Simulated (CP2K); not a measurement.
# Core excitations of glyoxal, part 2 of 2

Where do the core excitations of glyoxal lie (O K and C K edges), and which settings decide that?

CP2K 2026.2; core excitations of glyoxal by linear-response TDDFT with core-valence separation.

So far. Step 4 (GW2X correction, O K edge): Against PBEh(45%) in aug-cc-pVTZ, the leading line moves by +3.22 eV, to 528.53 eV. Step 6 (GW2X correction, C K edge): Against PBEh(45%) in aug-cc-pVTZ, the leading line moves by +5.64 eV, to 286.31 eV.

### 7. Another functional, C K edge

Level of this step: core excitations by linear-response TDDFT with core-valence separation, all-electron GAPW, PBE (CP2K).

Changed: functional from PBEh(45%) to PBE.

Contents of run.inp:

```
&GLOBAL
  PROJECT mol
  RUN_TYPE ENERGY
  PRINT_LEVEL LOW
  PREFERRED_DIAG_LIBRARY SCALAPACK
&END GLOBAL
&FORCE_EVAL
  &DFT
    BASIS_SET_FILE_NAME EMSL_BASIS_SETS
    POTENTIAL_FILE_NAME POTENTIAL
    AUTO_BASIS RI_XAS MEDIUM
    CHARGE 0
    &MGRID
      CUTOFF 300
      REL_CUTOFF 50
      NGRIDS 5
    &END MGRID
    &QS
      METHOD GAPW
    &END QS
    &POISSON
      PERIODIC NONE
      PSOLVER WAVELET
    &END POISSON
    &SCF
      SCF_GUESS ATOMIC
      EPS_SCF 1.0E-07
      MAX_SCF 60
    &END SCF
    &XC
      &XC_FUNCTIONAL
        &PBE
        &END PBE
      &END XC_FUNCTIONAL
    &END XC
    &XAS_TDP
      &DONOR_STATES
        DEFINE_EXCITED BY_INDEX
        ATOM_LIST 2
        STATE_TYPES 1s
        N_SEARCH 4
        LOCALIZE
      &END DONOR_STATES
      TAMM_DANCOFF T
      N_EXCITED 30
      GRID C 150 200
      &KERNEL
        RI_REGION 3
        &XC_FUNCTIONAL
          &PBE
          &END PBE
        &END XC_FUNCTIONAL
      &END KERNEL
    &END XAS_TDP
    &LOCALIZE
    &END LOCALIZE
  &END DFT
  &SUBSYS
    &CELL
      ABC 11 11 11
      PERIODIC NONE
    &END CELL
    &TOPOLOGY
      &CENTER_COORDINATES
      &END CENTER_COORDINATES
    &END TOPOLOGY
    &COORD
      O     1.388758   -0.277870   -1.018660
      C     0.752215   -0.128598    0.010288
      C    -0.752396    0.128598   -0.010348
      O    -1.388505    0.277881    1.018848
      H     1.213647   -0.166743    1.024403
      H    -1.213719    0.166732   -1.024530
    &END COORD
    &KIND O
      BASIS_SET aug-cc-pVTZ
      POTENTIAL ALL
    &END KIND
    &KIND C
      BASIS_SET aug-cc-pVTZ
      POTENTIAL ALL
    &END KIND
    &KIND H
      BASIS_SET aug-cc-pVTZ
      POTENTIAL ALL
    &END KIND
  &END SUBSYS
&END FORCE_EVAL
```

Command:

```sh
$ OMP_NUM_THREADS=2 cp2k.psmp -i run.inp -o run.out
```

Numbers of over 12 decimals in the logs are rounded to 6 here.

The log of the run:

```text
 [... SCF ...]
 Total energy:                                              -227.661555
 [...]
  # Start of calculations for donor state of type 1s for atom   2 of kind C
    The following localized MO(s) have been associated with the donor state(s)
    based on the overlap with the components of a minimal STO basis:
                                             Spin   MO index     overlap(sum)
                                                1          4          1.01475
    The next best overlap for spin 1 is 0.00000 for MO with index    1
    Mulliken population analysis retricted to the associated MO(s) yields:
                                                  Spin  MO index     charge
                                                     1         4      1.017
    Calculations done:
    First singlet XAS excitation energy (eV):                267.998085
  !===========================================================================!
  !     End of TDDFPT driven X-rays absorption spectroscopy calculations      !
  !===========================================================================!
 ENERGY| Total FORCE_EVAL ( QS ) energy [hartree]           -227.661555
```

It took 20 s on 2 threads of Arm Neoverse V2, shared host; peak memory 1.1 GiB; 34 s of CPU time.

Against PBEh(45%) in aug-cc-pVTZ, the leading line moves by -12.67 eV, to 268.00 eV; the strength of C2's goes from 0.0574 to 0.0132, so the two may not be the same state. The next line of C2 over the strength cut lies 3.27 eV higher, against 4.83.

### 8. Another basis, C K edge

Changed: basis from aug-cc-pVTZ to pc-2.

Contents of run.inp:

```
&GLOBAL
  PROJECT mol
  RUN_TYPE ENERGY
  PRINT_LEVEL LOW
  PREFERRED_DIAG_LIBRARY SCALAPACK
&END GLOBAL
&FORCE_EVAL
  &DFT
    BASIS_SET_FILE_NAME EMSL_BASIS_SETS
    POTENTIAL_FILE_NAME POTENTIAL
    AUTO_BASIS RI_XAS MEDIUM
    CHARGE 0
    &MGRID
      CUTOFF 300
      REL_CUTOFF 50
      NGRIDS 5
    &END MGRID
    &QS
      METHOD GAPW
    &END QS
    &POISSON
      PERIODIC NONE
      PSOLVER WAVELET
    &END POISSON
    &SCF
      SCF_GUESS ATOMIC
      EPS_SCF 1.0E-07
      MAX_SCF 60
    &END SCF
    &XC
      &XC_FUNCTIONAL
        &HYB_GGA_XC_PBEH
          _BETA 0.45
        &END HYB_GGA_XC_PBEH
      &END XC_FUNCTIONAL
      &HF
        FRACTION 0.45
        &MEMORY
          MAX_MEMORY 3000
        &END MEMORY
      &END HF
    &END XC
    &XAS_TDP
      &DONOR_STATES
        DEFINE_EXCITED BY_INDEX
        ATOM_LIST 2
        STATE_TYPES 1s
        N_SEARCH 4
        LOCALIZE
      &END DONOR_STATES
      TAMM_DANCOFF T
      N_EXCITED 30
      GRID C 150 200
      &KERNEL
        RI_REGION 3
        &XC_FUNCTIONAL
          &HYB_GGA_XC_PBEH
            _BETA 0.45
          &END HYB_GGA_XC_PBEH
        &END XC_FUNCTIONAL
        &EXACT_EXCHANGE
          FRACTION 0.45
        &END EXACT_EXCHANGE
      &END KERNEL
    &END XAS_TDP
    &LOCALIZE
    &END LOCALIZE
  &END DFT
  &SUBSYS
    &CELL
      ABC 11 11 11
      PERIODIC NONE
    &END CELL
    &TOPOLOGY
      &CENTER_COORDINATES
      &END CENTER_COORDINATES
    &END TOPOLOGY
    &COORD
      O     1.388758   -0.277870   -1.018660
      C     0.752215   -0.128598    0.010288
      C    -0.752396    0.128598   -0.010348
      O    -1.388505    0.277881    1.018848
      H     1.213647   -0.166743    1.024403
      H    -1.213719    0.166732   -1.024530
    &END COORD
    &KIND O
      BASIS_SET pc-2
      POTENTIAL ALL
    &END KIND
    &KIND C
      BASIS_SET pc-2
      POTENTIAL ALL
    &END KIND
    &KIND H
      BASIS_SET pc-2
      POTENTIAL ALL
    &END KIND
  &END SUBSYS
&END FORCE_EVAL
```

The log of the run:

```text
 [... SCF ...]
 Total energy:                                              -227.658538
 [...]
  # Start of calculations for donor state of type 1s for atom   2 of kind C
    The following localized MO(s) have been associated with the donor state(s)
    based on the overlap with the components of a minimal STO basis:
                                             Spin   MO index     overlap(sum)
                                                1          4          0.99847
    The next best overlap for spin 1 is 0.00000 for MO with index    1
    Mulliken population analysis retricted to the associated MO(s) yields:
                                                  Spin  MO index     charge
                                                     1         4      0.999
    Calculations done:
    First singlet XAS excitation energy (eV):                280.699781
  !===========================================================================!
  !     End of TDDFPT driven X-rays absorption spectroscopy calculations      !
  !===========================================================================!
 ENERGY| Total FORCE_EVAL ( QS ) energy [hartree]           -227.658538
```

Elapsed: 24 s, on 2 threads; peak memory 1.3 GiB.

Against PBEh(45%) in aug-cc-pVTZ, the leading line moves by +0.03 eV, to 280.70 eV. The next line of C2 over the strength cut lies 4.90 eV higher, against 4.83.

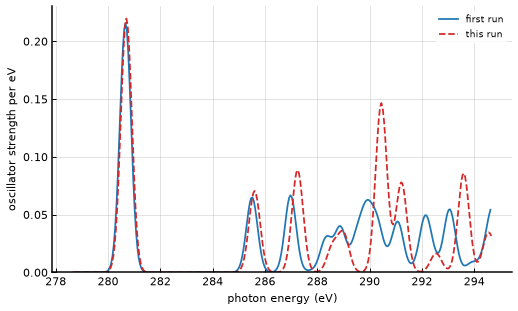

This run beside the first.

### 9. Another basis, O K edge

Changed: basis from aug-cc-pVTZ to 6-31G*.

Contents of run.inp:

```
&GLOBAL
  PROJECT mol
  RUN_TYPE ENERGY
  PRINT_LEVEL LOW
  PREFERRED_DIAG_LIBRARY SCALAPACK
&END GLOBAL
&FORCE_EVAL
  &DFT
    BASIS_SET_FILE_NAME EMSL_BASIS_SETS
    POTENTIAL_FILE_NAME POTENTIAL
    AUTO_BASIS RI_XAS MEDIUM
    CHARGE 0
    &MGRID
      CUTOFF 300
      REL_CUTOFF 50
      NGRIDS 5
    &END MGRID
    &QS
      METHOD GAPW
    &END QS
    &POISSON
      PERIODIC NONE
      PSOLVER WAVELET
    &END POISSON
    &SCF
      SCF_GUESS ATOMIC
      EPS_SCF 1.0E-07
      MAX_SCF 60
    &END SCF
    &XC
      &XC_FUNCTIONAL
        &HYB_GGA_XC_PBEH
          _BETA 0.45
        &END HYB_GGA_XC_PBEH
      &END XC_FUNCTIONAL
      &HF
        FRACTION 0.45
        &MEMORY
          MAX_MEMORY 3000
        &END MEMORY
      &END HF
    &END XC
    &XAS_TDP
      &DONOR_STATES
        DEFINE_EXCITED BY_INDEX
        ATOM_LIST 1
        STATE_TYPES 1s
        N_SEARCH 4
        LOCALIZE
      &END DONOR_STATES
      TAMM_DANCOFF T
      N_EXCITED 30
      GRID O 150 200
      &KERNEL
        RI_REGION 3
        &XC_FUNCTIONAL
          &HYB_GGA_XC_PBEH
            _BETA 0.45
          &END HYB_GGA_XC_PBEH
        &END XC_FUNCTIONAL
        &EXACT_EXCHANGE
          FRACTION 0.45
        &END EXACT_EXCHANGE
      &END KERNEL
    &END XAS_TDP
    &LOCALIZE
    &END LOCALIZE
  &END DFT
  &SUBSYS
    &CELL
      ABC 11 11 11
      PERIODIC NONE
    &END CELL
    &TOPOLOGY
      &CENTER_COORDINATES
      &END CENTER_COORDINATES
    &END TOPOLOGY
    &COORD
      O     1.388758   -0.277870   -1.018660
      C     0.752215   -0.128598    0.010288
      C    -0.752396    0.128598   -0.010348
      O    -1.388505    0.277881    1.018848
      H     1.213647   -0.166743    1.024403
      H    -1.213719    0.166732   -1.024530
    &END COORD
    &KIND O
      BASIS_SET 6-31G*
      POTENTIAL ALL
    &END KIND
    &KIND C
      BASIS_SET 6-31G*
      POTENTIAL ALL
    &END KIND
    &KIND H
      BASIS_SET 6-31G*
      POTENTIAL ALL
    &END KIND
  &END SUBSYS
&END FORCE_EVAL
```

The log of the run:

```text
 [... SCF ...]
 Total energy:                                              -227.562757
 [...]
  # Start of calculations for donor state of type 1s for atom   1 of kind O
    The following localized MO(s) have been associated with the donor state(s)
    based on the overlap with the components of a minimal STO basis:
                                             Spin   MO index     overlap(sum)
                                                1          2          0.99851
    The next best overlap for spin 1 is 0.00000 for MO with index    1
    Mulliken population analysis retricted to the associated MO(s) yields:
                                                  Spin  MO index     charge
                                                     1         2      0.999
    Calculations done:
    First singlet XAS excitation energy (eV):                525.698010
  !===========================================================================!
  !     End of TDDFPT driven X-rays absorption spectroscopy calculations      !
  !===========================================================================!
 ENERGY| Total FORCE_EVAL ( QS ) energy [hartree]           -227.562757
```

The job ended after 13 s (2 threads; peak memory 0.97 GiB).

Against PBEh(45%) in aug-cc-pVTZ, the leading line moves by +0.39 eV, to 525.70 eV. The next line of O1 over the strength cut lies 6.82 eV higher, against 6.39.

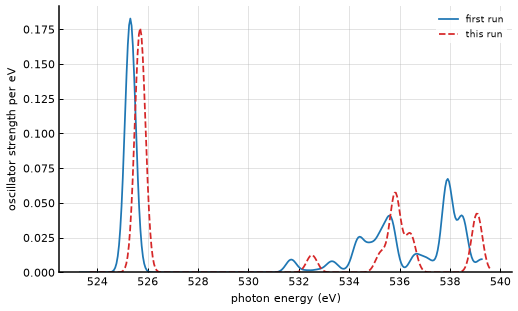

This run beside the first.

### 10. The O K edge level by level

| level | exact exchange (%) | O1 (eV) |
| --- | --- | --- |
| PBEh(45%) | 45 | 525.31 |
| PBEh(45%) + GW2X | 45 | 528.53 |

Leading lines.

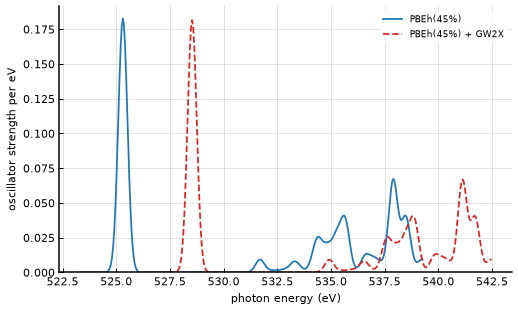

The spectrum at each level.

### 11. The C K edge level by level

| level | exact exchange (%) | C2 (eV) |
| --- | --- | --- |
| PBE | 0 | 268.00 |
| PBEh(45%) | 45 | 280.67 |
| PBEh(45%) + GW2X | 45 | 286.31 |

Leading lines.

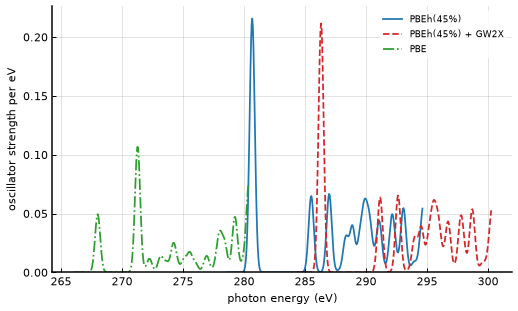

The spectrum at each level.

### 12. Results

| Quantity | Value |
| --- | --- |
| O 1s ionisation energy, PBEh(45%) + GW2X | O1 537.26 eV |
| C 1s ionisation energy, PBEh(45%) + GW2X | C2 294.90 eV |
| O K edge, leading lines, PBEh(45%) + GW2X | O1 528.53 eV |
| C K edge, leading lines, PBEh(45%) + GW2X | C2 286.31 eV |

In words: At the C K edge the leading line of C2 moves from 268.0 eV (PBE) to 280.7 eV (PBEh(45%)); with GW2X it lies at 286.3 eV (PBEh(45%)). Lines are vertical, at one geometry, with no vibrational structure. GW2X ionisation energies and lines can be off by 1 to 2 eV either way, and a good line position may hide errors that cancel. These values hold no scalar relativity, about 0.4 eV for O 1s. Rydberg lines, and the discretised continuum above threshold, depend on the basis and the box.

[Banner, clock and machine lines of the logs are left out without a mark of their own.]

[Logs are printed without paths, hosts, clocks, repeated set-up lines and the standing remarks that a program may print on its own settings, such as how far it seeks lower states.]

[Hosts, paths, dates, database ids (printed as entryN), source tags and the programs' standing remarks are cut or masked in the printed files.]
